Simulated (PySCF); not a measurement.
Input

```
{"job": {"kind": "uv", "xc": "wB97X-D", "basis": "def2-SVPD", "ip": false, "nstates": 10}, "charge": 0, "multiplicity": 1}
B      0.023326     0.010355    -1.591322
N     -0.002292    -0.000639     0.049955
C      0.637611     1.226044     0.550440
C     -1.398647    -0.057410     0.511206
C      0.730630    -1.179033     0.537552
H      0.640963     1.242091     1.652682
H      0.089537     2.094017     0.165100
H      1.666021     1.268207     0.171357
H     -1.935758     0.816020     0.122217
H     -1.868224    -0.962380     0.107455
H     -1.444480    -0.067745     1.612592
H      0.258823    -2.082070     0.132060
H      1.762385    -1.131923     0.169368
H      0.725192    -1.213286     1.639345
H      1.208358     0.040465    -1.904161
H     -0.586051     1.020291    -1.925903
H     -0.535943    -1.023604    -1.939682
```

Run with:

```sh
OMP_NUM_THREADS=1 python probes_run.py task.json out
```

Geometry: PBE0-D3(BJ)/def2-SVP.

Method: PySCF 2.14.0, wB97X-D/def2-SVPD, SCF density, gas phase.

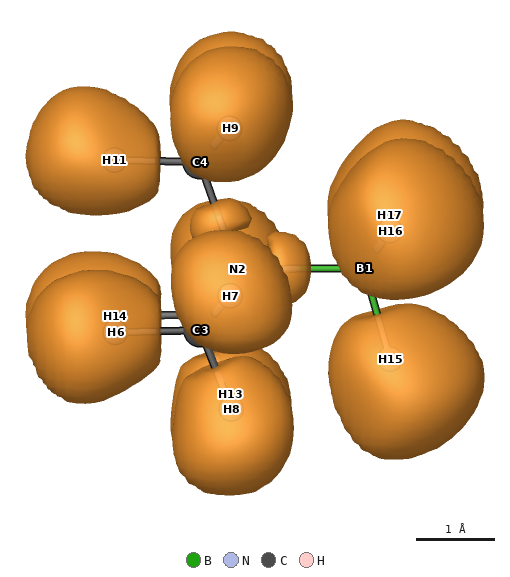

C$_{3}$H$_{12}$BN (SMILES [H]B([H])([H])<-N(C)(C)C). Isosurface of the electron localisation function at 0.8 (orange), seen from one side. Only the valence region is drawn (cores and ρ < 0.01 e/Å³ removed).

> Where are the electrons localised?

At this value the surface marks out one region between bonded B–N atoms (shared pairs), three regions between bonded C–N atoms (shared pairs) and twelve regions around hydrogen nuclei.

Values along some short contacts:
C–N (1.47 Å): the ELF peaks at about 0.95 between the atoms (a shared electron pair). B–N (1.64 Å): the ELF peaks at about 0.95 between the atoms, as expected for a polar covalent bond.

Run time: the TDDFT wB97X-D/def2-SVPD run behind this (17 atoms in its input) needed 69 s of wall time on one thread of AMD EPYC, with a peak memory of 0.91 GiB. The host was shared, so the time is rough.
